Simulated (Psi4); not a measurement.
# CH3F (fluoromethane) at B3LYP/def2-TZVPP (density fitting, sweep point 4)

We compute energy and gradient of CH3F (fluoromethane). The job is set up through a Python script.

The results are computed with Psi4 1.11.

## Step 1: The structure to begin with

CH3F: 5 atoms, total charge 0, spin state singlet. As SMILES, `CF`. The shape is that of a PBE0-D4/def2-TZVP optimisation.

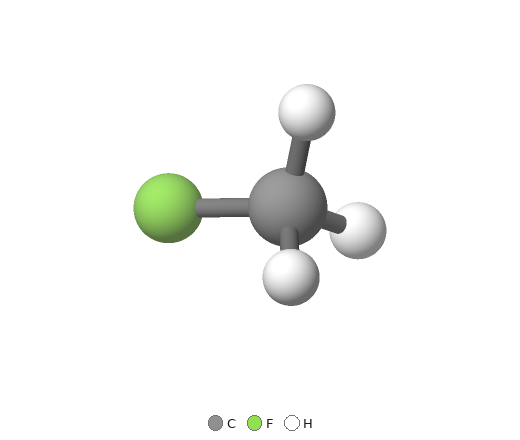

The structure, seen from a chosen angle (carbon grey, fluorine green, hydrogen white).

## Step 2: Energy and gradient at B3LYP/def2-TZVPP (density fitting, sweep point 4)

Contents of run.py:

```python
import psi4

psi4.set_memory(1600000000)
psi4.set_num_threads(1)
psi4.core.set_output_file('run.log', False)

mol = psi4.geometry("""
0 1
C     -0.050700     0.032900     0.007800
F      1.094100    -0.710500    -0.168600
H     -0.918700    -0.626900    -0.058000
H     -0.104800     0.796000    -0.772000
H     -0.019800     0.508500     0.990700
symmetry c1
""")

psi4.set_options({
    'basis': 'def2-TZVPP',
    'scf_type': 'df',
    'scf_initial_accelerator': 'ediis',
})

result, w = psi4.gradient("b3lyp", molecule=mol, return_wfn=True)
print('gradient / Eh bohr^-1')
print(result.np.round(6))
print(f'energy = {w.energy():.10f} Eh')
for k, v in sorted(psi4.core.scalar_variables().items()):
    print(f'{k:45s} {v:18.10f}')
```

The run is started by

```bash
$ python run.py
```

run.log:

```text
gradient() will perform analytic gradient computation.

   => Loading Basis Set <=

    Name: DEF2-TZVPP
    Role: ORBITAL
    Keyword: BASIS

         ---------------------------------------------------------
                                   SCF
                              RKS Reference
                        1 Threads,   1525 MiB Core
         ---------------------------------------------------------

  ==> Geometry <==

    Molecular point group: c1
    Full point group: C1

    Geometry (in Angstrom), charge = 0, multiplicity = 1:

       Center              X                  Y                   Z               Mass
    ------------   -----------------  -----------------  -----------------  -----------------
         C           -0.612876164948     0.397978703491     0.094437582678    12.000000000000
         F            0.531923835052    -0.345421296509    -0.081962417322    18.998403162730
         H           -1.480876164948    -0.261821296509     0.028637582678     1.007825032230
         H           -0.666976164948     1.161078703491    -0.685362417322     1.007825032230
         H           -0.581976164948     0.873578703491     1.077337582678     1.007825032230

  Running in c1 symmetry.

[... 81 lines left out ...]
    Weights Tolerance      =       1.00E-15
[... 57 lines left out ...]
   @DF-RKS iter   1:  -139.68403126268160   -3.26649e-01   5.00265e-03 EDIIS/DIIS
[... 2 lines left out ...]
   @DF-RKS iter   4:  -139.80800621905027   -2.85926e-04   2.35333e-04 EDIIS/DIIS
[... 2 lines left out ...]
   @DF-RKS iter   7:  -139.80818685906993   -2.32924e-08   1.59168e-07 DIIS
[... 2 lines left out ...]
  Energy and wave function converged.
[... 33 lines left out ...]
    Nuclear Repulsion Energy =             37.4512500556026424
[... 2 lines left out ...]
    DFT Exchange-Correlation Energy =     -13.7590281729321848
[... 2 lines left out ...]
    Total Energy =                       -139.8081868591668524
[... 16 lines left out ...]
 Dipole Z            :         -0.3810682            0.4716312            0.0905630
[... 62 lines left out ...]
    Version 7.1.2

   => Composite Functional: B3LYP <=

    B3LYP Hyb-GGA Exchange-Correlation Functional

    Deriv               =              1
    GGA                 =           TRUE
    Meta                =          FALSE

    Exchange Hybrid     =           TRUE
    MP2 Hybrid          =          FALSE

   => Exchange Functionals <=

    0.0800   Slater exchange
    0.7200         Becke 88

   => Exact (HF) Exchange <=

    0.2000               HF

   => Correlation Functionals <=

    0.1900   Vosko, Wilk & Nusair (VWN5_RPA)
    0.8100   Lee, Yang & Parr

   => LibXC Density Thresholds  <==

    XC_HYB_GGA_XC_B3LYP:  1.00E-15

   => Molecular Quadrature <=

    Radial Scheme          =       TREUTLER
    Pruning Scheme         =           NONE
    Nuclear Scheme         =       TREUTLER

    Blocking Scheme        =         OCTREE
    BS radius alpha        =              1
    Pruning alpha          =              1
    Radial Points          =             75
    Spherical Points       =            302
    Total Points           =         109702
    Total Blocks           =            890
    Max Points             =            256
    Max Functions          =            104
    Weights Tolerance      =       1.00E-15

  -Total Gradient:
     Atom            X                  Y                   Z
    ------   -----------------  -----------------  -----------------
       1        0.007110499764    -0.004687667141    -0.001086913798
       2       -0.006539021722     0.004245969218     0.001011344600
       3       -0.000784915808    -0.000757994904    -0.000089493295
       4        0.000051529454     0.000766567636    -0.000871655153
       5        0.000151462359     0.000439652042     0.001038250932

	total time  =          1 seconds =       0.02 minutes
```

On the terminal:

```text
gradient / Eh bohr^-1
[[ 7.110e-03 -4.688e-03 -1.087e-03]
 [-6.539e-03  4.246e-03  1.011e-03]
 [-7.850e-04 -7.580e-04 -8.900e-05]
 [ 5.200e-05  7.670e-04 -8.720e-04]
 [ 1.510e-04  4.400e-04  1.038e-03]]
energy = -139.8081868592 Eh
CURRENT ENERGY                                   -139.8081868592
CURRENT REFERENCE ENERGY                         -139.8081868592
DD SOLVATION ENERGY                                 0.0000000000
DFT FUNCTIONAL TOTAL ENERGY                      -139.8081868592
DFT TOTAL ENERGY                                 -139.8081868592
DFT VV10 ENERGY                                     0.0000000000
DFT XC ENERGY                                     -13.7590281729
GRID ELECTRONS ALPHA                                9.0000021930
GRID ELECTRONS BETA                                 9.0000021930
GRID ELECTRONS TOTAL                               18.0000043861
NUCLEAR REPULSION ENERGY                           37.4512500556
ONE-ELECTRON ENERGY                              -266.6733469937
PCM POLARIZATION ENERGY                             0.0000000000
PE ENERGY                                           0.0000000000
SCF ITERATION ENERGY                             -139.8081868592
SCF ITERATIONS                                      9.0000000000
SCF TOTAL ENERGY                                 -139.8081868592
TWO-ELECTRON ENERGY                               103.1729382519
XC GRID RADIAL POINTS                              75.0000000000
XC GRID SPHERICAL POINTS                          302.0000000000
XC GRID TOTAL POINTS                           109702.0000000000
```

It took 3.6 s on 1 thread of AMD EPYC 9R45 (Zen 5), shared host; peak memory 0.52 GiB.

## Step 3: Summary of results

Level: B3LYP/def2-TZVPP (density fitting, sweep point 4).

| quantity | value |
| --- | --- |
| total energy | -139.80819 Eh |
| dipole moment | 1.80 D |
| HOMO energy | -9.56 eV |
| LUMO energy | 1.29 eV |
| HOMO–LUMO gap | 10.85 eV |
| largest force on an atom | 0.441 eV/Å |

What this shows: The largest force is 0.44 eV/Å: the shape isn't a stationary point for this species at this level.
